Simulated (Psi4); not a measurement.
Excited-state calculation of CH₆O₂Si

CH₆O₂Si, computed with TDA (B3LYP)/aug-cc-pVDZ, RKS (Psi4 1.11).

The geometry comes from this level: PBE0-D4/def2-TZVP.

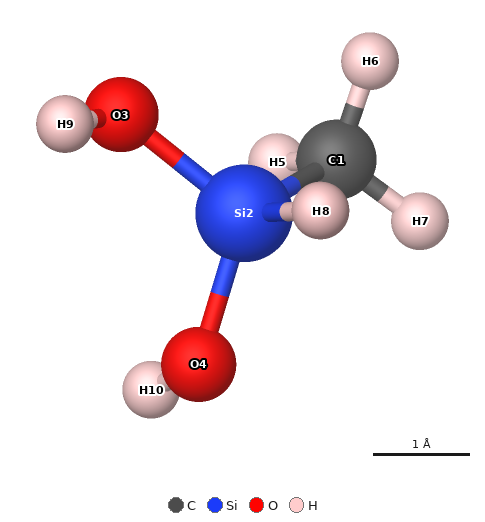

The input geometry (ball-and-stick view, seen at a tilt; atoms are numbered from 1 in the order of the input).

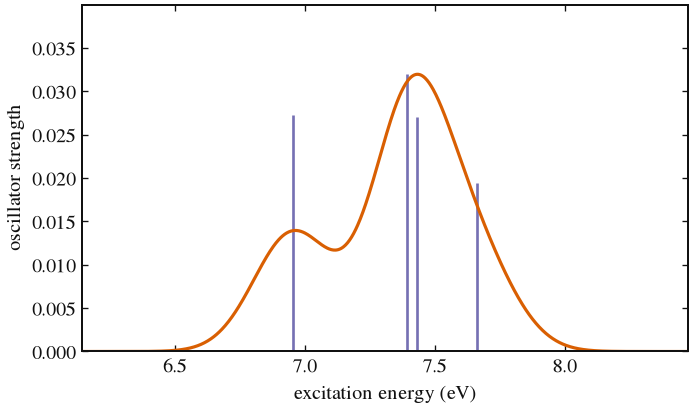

Computed excitations as sticks (degenerate states added up, dark ones marked on the axis), with a Gaussian envelope of 0.35 eV full width at half maximum, scaled to the tallest. Of the 4 states the lowest lies at 6.95 eV (f = 0.027); the strongest line is at 7.39 eV, or 168 nm (f = 0.032).

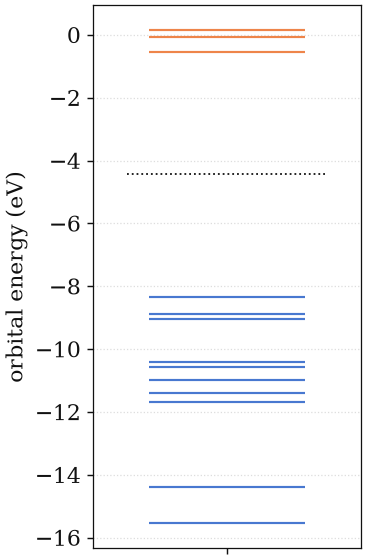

Orbital energies near the frontier; the dotted line parts filled from empty levels, and levels within 0.02 eV of each other stand side by side. Highest filled −8.34 eV, lowest empty −0.53 eV, 7.81 eV apart.

The input and output of the run follow.

**Input file (calc.in)**
```python
memory 1600 MB

molecule geom {
  0 1
  C     -1.293000     0.347800    -0.146400
  Si     0.517500     0.180000     0.206800
  O      0.650400    -1.156000     1.160800
  O      1.425000     0.058500    -1.161600
  H     -1.681100    -0.549800    -0.635600
  H     -1.853400     0.489100     0.780800
  H     -1.484400     1.203800    -0.797400
  H      1.088600     1.369900     0.884700
  H      1.521500    -1.366900     1.499800
  H      1.192100    -0.627600    -1.788900
  units angstrom
  symmetry c1
}

set basis aug-cc-pVDZ
set puream true
set scf_type pk
set dft_radial_points 50
set dft_spherical_points 194
set save_jk true

from psi4.driver.procrouting.response.scf_response import tdscf_excitations
result, w = energy('b3lyp', return_wfn=True)
states = tdscf_excitations(w, states=4, tda=True)
```

Run as:
```bash
psi4 -i calc.in -o calc.out -n 1
```

**Output**
```
Psi4 1.11 release

   => Loading Basis Set <=

    Name: AUG-CC-PVDZ
    Role: ORBITAL
    Keyword: BASIS

         ---------------------------------------------------------
                                   SCF
                              RKS Reference
                        1 Threads,   1525 MiB Core
         ---------------------------------------------------------

  ==> Geometry <==

    Molecular point group: c1
    Full point group: C1

    Geometry (in Angstrom), charge = 0, multiplicity = 1:

       Center              X                  Y                   Z               Mass
    ------------   -----------------  -----------------  -----------------  -----------------
         C           -1.689490388233     0.448069749303    -0.197147359451    12.000000000000
         SI           0.121009611767     0.280269749303     0.156052640549    27.976926534650
         O            0.253909611767    -1.055730250697     1.110052640549    15.994914619570
         O            1.028509611767     0.158769749303    -1.212347359451    15.994914619570
         H           -2.077590388233    -0.449530250697    -0.686347359451     1.007825032230
         H           -2.249890388233     0.589369749303     0.730052640549     1.007825032230
         H           -1.880890388233     1.304069749303    -0.848147359451     1.007825032230
         H            0.692109611767     1.470169749303     0.833952640549     1.007825032230
         H            1.125009611767    -1.266630250697     1.449052640549     1.007825032230
         H            0.795609611767    -0.527330250697    -1.839647359451     1.007825032230

  Running in c1 symmetry.

  Rotational constants: A =      0.21928  B =      0.20007  C =      0.12221 [cm^-1]
  Rotational constants: A =   6573.89924  B =   5997.90954  C =   3663.74785 [MHz]
  Nuclear repulsion =  183.964371714482013

  Charge       = 0
  Multiplicity = 1
  Electrons    = 42
  Nalpha       = 21
  Nbeta        = 21

  ==> Algorithm <==

  SCF Algorithm Type is PK.
  DIIS enabled.
  MOM disabled.
  Fractional occupation disabled.
  Guess Type is SAD.
  Energy threshold   = 1.00e-06
  Density threshold  = 1.00e-06
  Integral threshold = 1.00e-12

  ==> Primary Basis <==

  Basis Set: AUG-CC-PVDZ
    Blend: AUG-CC-PVDZ
    Number of shells: 68
    Number of basis functions: 150
    Number of Cartesian functions: 158
    Spherical Harmonics?: true
    Max angular momentum: 2

  ==> DFT Potential <==

   => LibXC <=

    Version 7.1.2

   => Composite Functional: B3LYP <=

    B3LYP Hyb-GGA Exchange-Correlation Functional

    Deriv               =              1
    GGA                 =           TRUE
    Meta                =          FALSE

    Exchange Hybrid     =           TRUE
    MP2 Hybrid          =          FALSE

   => Exchange Functionals <=

    0.0800   Slater exchange
    0.7200         Becke 88

   => Exact (HF) Exchange <=

    0.2000               HF

   => Correlation Functionals <=

    0.1900   Vosko, Wilk & Nusair (VWN5_RPA)
    0.8100   Lee, Yang & Parr

   => LibXC Density Thresholds  <==

    XC_HYB_GGA_XC_B3LYP:  1.00E-15

   => Molecular Quadrature <=

    Radial Scheme          =       TREUTLER
    Pruning Scheme         =           NONE
    Nuclear Scheme         =       TREUTLER

    Blocking Scheme        =         OCTREE
    BS radius alpha        =              1
    Pruning alpha          =              1
    Radial Points          =             50
    Spherical Points       =            194
    Total Points           =          94392
    Total Blocks           =            783
    Max Points             =            256
    Max Functions          =            150
    Weights Tolerance      =       1.00E-15

  ==> Integral Setup <==

  Using integral reordering PK algorithm.
  Sizing the integral batches needed.
  Building batch lookup table.
   Calculation information:
      Number of atoms:                  10
      Number of AO shells:              68
      Number of primitives:            170
      Number of atomic orbitals:       158
      Number of basis functions:       150

      Integral cutoff                 1.00e-12
      Number of threads:                 1

	Batch   1 pq = [       0,   11325] index = [             0,64133475] size =     64133475
  Task number: 3
  Buffer size: 30375000
  Buffer per thread: 2
  We computed 2954842 shell quartets total.
  Whereas there are 2753031 unique shell quartets.
     7.33 percent of shell quartets recomputed by reordering.

  ==> DiskJK: Disk-Based J/K Matrices <==

    J tasked:                  Yes
    K tasked:                  Yes
    wK tasked:                  No
    Memory [MiB]:             1029
    Schwarz Cutoff:          1E-12

  Cached 25.0% of DFT collocation blocks in 0.093 [GiB].

  Minimum eigenvalue in the overlap matrix is 3.0857846134E-04.
  Reciprocal condition number of the overlap matrix is 2.7052986435E-05.
    Using symmetric orthogonalization.

  ==> Pre-Iterations <==

  SCF Guess: Superposition of Atomic Densities via on-the-fly atomic UHF (no occupation information).

   -------------------------
    Irrep   Nso     Nmo
   -------------------------
     A        150     150
   -------------------------
    Total     150     150
   -------------------------

  ==> Iterations <==

                        Total Energy        Delta E     RMS |[F,P]|

   @RKS iter SAD:  -481.07600477235769   -4.81076e+02   0.00000e+00
   @RKS iter   1:  -481.19210943691257   -1.16105e-01   7.97669e-03 DIIS/ADIIS
   @RKS iter   2:  -480.31813557941007    8.73974e-01   1.21262e-02 DIIS/ADIIS
   @RKS iter   3:  -481.78073656325040   -1.46260e+00   1.42910e-03 DIIS/ADIIS
   @RKS iter   4:  -481.79677055974912   -1.60340e-02   6.92578e-04 DIIS/ADIIS
   @RKS iter   5:  -481.80203037306188   -5.25981e-03   5.93587e-05 DIIS
   @RKS iter   6:  -481.80207232553437   -4.19525e-05   2.23259e-05 DIIS
   @RKS iter   7:  -481.80207556599322   -3.24046e-06   1.25039e-05 DIIS
   @RKS iter   8:  -481.80207690620244   -1.34021e-06   1.31932e-06 DIIS
   @RKS iter   9:  -481.80207692430827   -1.81058e-08   2.75826e-07 DIIS
  Energy and wave function converged.

  ==> Post-Iterations <==

   Electrons on quadrature grid:
      Ntotal   =   41.9999463287 ; deviation = -5.367e-05

    Orbital Energies [Eh]
    ---------------------

    Doubly Occupied:

       1A    -66.180889     2A    -19.149710     3A    -19.149581
       4A    -10.169213     5A     -5.319320     6A     -3.679880
       7A     -3.678143     8A     -3.676445     9A     -1.021943
      10A     -1.001926    11A     -0.707060    12A     -0.571110
      13A     -0.529012    14A     -0.429063    15A     -0.418577
      16A     -0.403183    17A     -0.388485    18A     -0.382978
      19A     -0.332830    20A     -0.326413    21A     -0.306463

    Virtual:

      22A     -0.019537    23A     -0.002004    24A      0.005109
      25A      0.018826    26A      0.033732    27A      0.041328
      28A      0.043624    29A      0.052863    30A      0.063735
      31A      0.067113    32A      0.087889    33A      0.094689
      34A      0.101346    35A      0.110822    36A      0.116301
      37A      0.125658    38A      0.132828    39A      0.140482
      40A      0.146696    41A      0.151053    42A      0.159639
      43A      0.160084    44A      0.176309    45A      0.184564
      46A      0.193286    47A      0.205178    48A      0.217802
      49A      0.248054    50A      0.266177    51A      0.274184
      52A      0.281114    53A      0.301560    54A      0.312511
      55A      0.321033    56A      0.325344    57A      0.338923
      58A      0.347544    59A      0.350714    60A      0.365532
      61A      0.374057    62A      0.399515    63A      0.415630
      64A      0.431924    65A      0.434296    66A      0.449382
      67A      0.460646    68A      0.468897    69A      0.477110
      70A      0.485044    71A      0.494209    72A      0.509507
      73A      0.527593    74A      0.540422    75A      0.560564
      76A      0.572511    77A      0.587839    78A      0.604327
      79A      0.617070    80A      0.626227    81A      0.641155
      82A      0.670074    83A      0.682052    84A      0.723010
      85A      0.730435    86A      0.765960    87A      0.801844
      88A      0.826323    89A      0.843911    90A      0.857353
      91A      0.892486    92A      0.924211    93A      0.932362
      94A      0.945214    95A      0.978468    96A      0.998962
      97A      1.030363    98A      1.045175    99A      1.059910
     100A      1.089283   101A      1.149933   102A      1.168027
     103A      1.187807   104A      1.238931   105A      1.265915
     106A      1.289033   107A      1.337202   108A      1.358745
     109A      1.413845   110A      1.446468   111A      1.502499
     112A      1.526042   113A      1.570968   114A      1.595448
     115A      1.636651   116A      1.747805   117A      1.790460
     118A      1.826173   119A      1.840319   120A      1.868656
     121A      1.892691   122A      1.895514   123A      1.927389
     124A      1.939160   125A      1.948616   126A      2.043945
     127A      2.077160   128A      2.121561   129A      2.155293
     130A      2.189519   131A      2.227578   132A      2.290039
     133A      2.314712   134A      2.416183   135A      2.494190
     136A      2.558778   137A      2.593839   138A      2.645716
     139A      2.722889   140A      2.793396   141A      3.266561
     142A      3.304078   143A      3.317753   144A      3.340402
     145A      3.364083   146A      3.380082   147A      3.390754
     148A      3.442308   149A      3.844513   150A      3.860367

    Final Occupation by Irrep:
              A
    DOCC [    21 ]
    NA   [    21 ]
    NB   [    21 ]

  @RKS Final Energy:  -481.80207692430827

   => Energetics <=

    Nuclear Repulsion Energy =            183.9643717144820130
    One-Electron Energy =               -1029.3682750123584810
    Two-Electron Energy =                 400.6677007714891943
    DFT Exchange-Correlation Energy =     -37.0658743979209859
    Empirical Dispersion Energy =           0.0000000000000000
    VV10 Nonlocal Energy =                  0.0000000000000000
    Total Energy =                       -481.8020769243082668

Computation Completed

Properties will be evaluated at   0.000000,   0.000000,   0.000000 [a0]

Properties computed using the SCF density matrix

 Multipole Moments:

 ------------------------------------------------------------------------------------
     Multipole            Electronic (a.u.)      Nuclear  (a.u.)        Total (a.u.)
 ------------------------------------------------------------------------------------

 L = 1.  Multiply by 2.5417464519 to convert [e a0] to [Debye]
 Dipole X            :          3.2824961           -3.3620048           -0.0795086
 Dipole Y            :         -1.3204791            1.0518773           -0.2686019
 Dipole Z            :          0.1960702           -0.3355948           -0.1395245
 Magnitude           :                                                    0.3129468

 ------------------------------------------------------------------------------------

	total time  =         19 seconds =       0.32 minutes

******************************************************************************************
**********                               WARNING                                **********
**********       The names of excited state variables changed between 1.5       **********
**********     and 1.6. For a quick solution, remove the symmetry specifier     **********
**********   from the variable name. For full details, see 'Notes on Psivars'   **********
**********                        in the documentation.                         **********
******************************************************************************************

         ---------------------------------------------------------
                         TDSCF excitation energies
         ---------------------------------------------------------

  ==> Options <==

     Residual threshold  : 1.0000e-04
     Initial guess       : denominators
     Reference           : RHF
     Solver type         : TDA (Davidson)

  ==> Requested Excitations <==

      4 singlet states with A symmetry

  ==> Seeking the lowest 4 singlet states with A symmetry

                         Generalized Davidson Solver

  ==> Options <==

    Max number of iterations        = 60
    Eigenvector tolerance           = 1.0000e-04
    Max number of expansion vectors = 800

  => Iterations <=
                           Max[D[value]]     Max[|R|]   # vectors
  DavidsonSolver iter   1:   2.83766e-01  4.00591e-02     16
  DavidsonSolver iter   2:   2.28823e-03  1.67869e-02     20
  DavidsonSolver iter   3:   6.02789e-04  4.16356e-03     24
  DavidsonSolver iter   4:   2.02060e-05  1.10123e-03     28
  DavidsonSolver iter   5:   2.21501e-06  3.76687e-04     32
  DavidsonSolver iter   6:   3.42784e-07  1.29831e-04     36
  DavidsonSolver iter   7:   2.64468e-08  3.69673e-05     37      Converged

******************************************************************************************
**********                               WARNING                                **********
**********  Length-gauge rotatory strengths are **NOT** gauge-origin invariant  **********
******************************************************************************************

                                    Excitation Energy         Total Energy        Oscillator Strength             Rotatory Strength
     #   Sym: GS->ES (Trans)        au              eV              au          au (length)    au (velocity)    au (length)    au (velocity)
    ---- -------------------- --------------- --------------- --------------- --------------- --------------- --------------- ---------------
     1        A->A (1 A)       0.25553         6.95327        -481.54655       0.0273          0.0220          0.0015         -0.0049
     2        A->A (1 A)       0.27176         7.39491        -481.53032       0.0320          0.0253          0.1280          0.1147
     3        A->A (1 A)       0.27309         7.43102        -481.52899       0.0270          0.0210         -0.0337         -0.0339
     4        A->A (1 A)       0.28165         7.66412        -481.52043       0.0194          0.0106         -0.0030         -0.0023

Contributing excitations
Only contributions with abs(coeff) > 1.00e-01 will be printed:

Excited State    1 (1 A):   0.25553 au   178.31 nm f = 0.0273
  Sums of squares: Xssq =  1.000000e+00
     19a  ->  23a    -0.105934 ( 1.122%)
     20a  ->  22a    -0.105511 ( 1.113%)
     21a  ->  22a    -0.975616 (95.183%)

Excited State    2 (1 A):   0.27176 au   167.66 nm f = 0.0320
  Sums of squares: Xssq =  1.000000e+00
     19a  ->  22a    -0.446653 (19.950%)
     19a  ->  23a    -0.115141 ( 1.326%)
     20a  ->  22a    -0.242866 ( 5.898%)
     21a  ->  23a    -0.827608 (68.493%)
     21a  ->  24a     0.130685 ( 1.708%)

Excited State    3 (1 A):   0.27309 au   166.85 nm f = 0.0270
  Sums of squares: Xssq =  1.000000e+00
     19a  ->  22a     0.128288 ( 1.646%)
     20a  ->  22a    -0.936247 (87.656%)
     21a  ->  22a     0.120073 ( 1.442%)
     21a  ->  23a     0.215573 ( 4.647%)

Excited State    4 (1 A):   0.28165 au   161.77 nm f = 0.0194
  Sums of squares: Xssq =  1.000000e+00
     19a  ->  22a    -0.732796 (53.699%)
     20a  ->  23a    -0.141570 ( 2.004%)
     21a  ->  23a     0.491396 (24.147%)
     21a  ->  24a     0.404589 (16.369%)

******************************************************************************************
**********                               WARNING                                **********
**********       The names of excited state variables changed between 1.5       **********
**********     and 1.6. For a quick solution, remove the symmetry specifier     **********
**********   from the variable name. For full details, see 'Notes on Psivars'   **********
**********                        in the documentation.                         **********
******************************************************************************************

    Psi4 run time: 0:00:52.29
```

**Key numbers**

- outcome: converged
- total energy: −481.802077 hartree
- basis functions: 150
- HOMO: −8.34 eV
- LUMO: −0.53 eV
- dipole moment: 0.80 D
- lowest excitation: 6.95 eV
- hardware: 1 thread of Intel Xeon (Granite Rapids), 12 GiB of memory available, shared host
- wall time: 53 s
- peak memory: 1.3 GiB
